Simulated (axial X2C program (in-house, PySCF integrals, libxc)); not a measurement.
**Run report: BkP, relativistic diatomic calculation**

BkP, single determinant with Ω = 6. Computed at this level: B3LYP, two-component X2C with atomic mean-field Coulomb and Gaunt terms, Bk dyall-cv3z, P dyall-v3z (cores contracted) (axial X2C program (in-house, PySCF integrals, libxc)).

### Input
```
{"zs": [97, 15], "q": 0, "bas": ["dyall-cv3z", "dyall-v3z"], "levels": ["PBE0", "HF", "PBEsol", "TPSS", "B3LYP"], "cc": true, "r0": 2.41, "thr": -2.0, "nmax": 140}
```

The line is the task of a batch: nuclear charges, charge, bases, the levels to run, a first guess of the distance and further settings. This report covers B3LYP with spin-orbit coupling. The log is that of the reference distance 2.338 Å.

Launched within a batch (the task file carries these settings):
```bash
python <driver script> task.json out
```

### The program's output
```
two-component X2C + atomic mean field  B3LYP
basis functions 259  fitting functions 1241  grid points 5082
iter        total energy     max residual
   1     -32485.135340744     2.70e-01
   2     -32485.137677306     3.30e-03
   3     -32485.137974593     2.78e-02
   4     -32485.138081265     1.55e-02
   5     -32485.138181746     3.65e-03
   6     -32485.138242425     6.11e-03
   7     -32485.138262755     2.70e-03
   8     -32485.138272610     1.53e-03
   9     -32485.138276142     9.44e-04
  10     -32485.138277683     1.37e-04
  11     -32485.138278321     2.27e-04
  12     -32485.138278421     5.19e-05
  13     -32485.138278442     1.01e-05
  14     -32485.138278448     1.86e-05
converged
one-electron -44625.41169365  Coulomb 12410.05006593  exact exchange -110.31287758  xc functional -451.79683525  nuclear repulsion 329.32114709  atomic mean-field constant -36.98808499
```

### The points of the curve

```csv
R (Å),E (hartree),"dipole (D; origin at the first atom, positive when the second is positive)",highest filled (eV),lowest empty (eV)
2.034,−32485.088865,−4.64,−4.90,−2.72
2.128,−32485.116068,−5.23,−5.07,−2.75
2.198,−32485.128447,−5.61,−5.07,−2.82
2.268,−32485.135478,−5.93,−4.97,−2.88
2.338,−32485.138278,−6.21,−4.89,−2.94
2.420,−32485.137489,−6.48,−4.80,−2.99
2.502,−32485.133576,−6.71,−4.70,−3.04
2.607,−32485.125997,−6.98,−4.50,−3.07
2.736,−32485.116293,−7.02,−4.31,−3.14
2.922,−32485.103245,−7.07,−4.14,−3.26
3.180,−32485.086114,−7.35,−3.97,−3.38
3.507,−32485.068538,−7.47,−3.89,−3.58
```

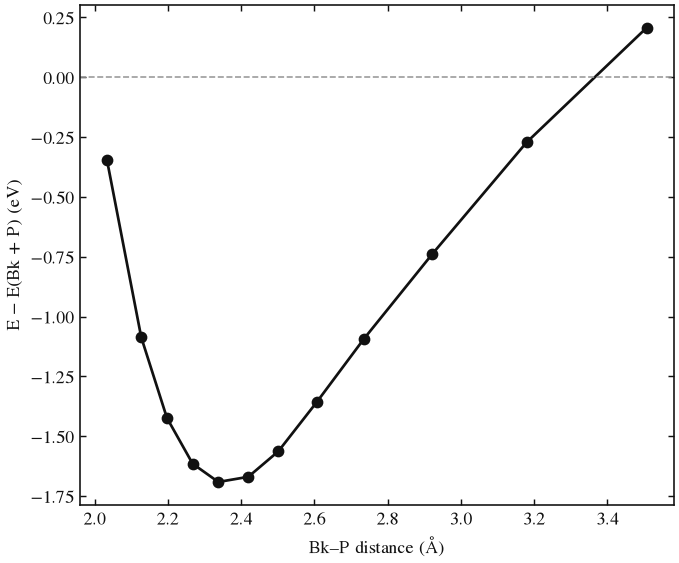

Energy at 12 bond lengths, for one set of occupations held fixed; the line joins the points. A polynomial of degree 6 through 9 points gives rₑ = 2.361 Å, ωₑ = 402.9 cm⁻¹, ωₑxₑ = 1.7 cm⁻¹ and Bₑ = 0.1099 cm⁻¹. The minimum lies 1.70 eV below Bk + P, each computed as one determinant at the same level.

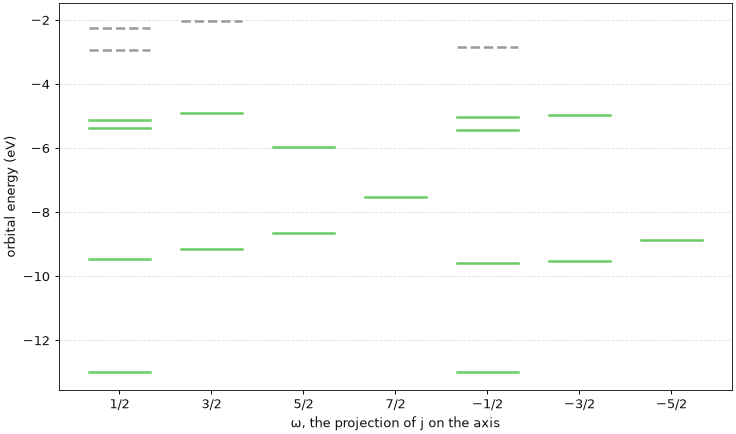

Orbital energies near the frontier at 2.34 Å, filled (solid) and empty (dashed). The highest filled spinor (3/2; 53 % P p, 36 % Bk d) lies at −4.89 eV, the lowest empty one (1/2; 36 % Bk s, 33 % Bk d) at −2.94 eV.

### Key numbers

| quantity | value |
| --- | --- |
| outcome | converged |
| bond length rₑ | 2.361 Å |
| ωₑ | 402.9 cm⁻¹ |
| energy at the minimum | −32485.13845 hartree |
| hardware | 2 threads of Arm Neoverse V2, 24 GiB of memory available, shared host |
| wall time | 50 s (CPU time 1.7 min) |
| peak memory | 4 GiB |

### Remarks

Limits: at long range the curve rises above Bk + P, so this determinant doesn't dissociate to them.
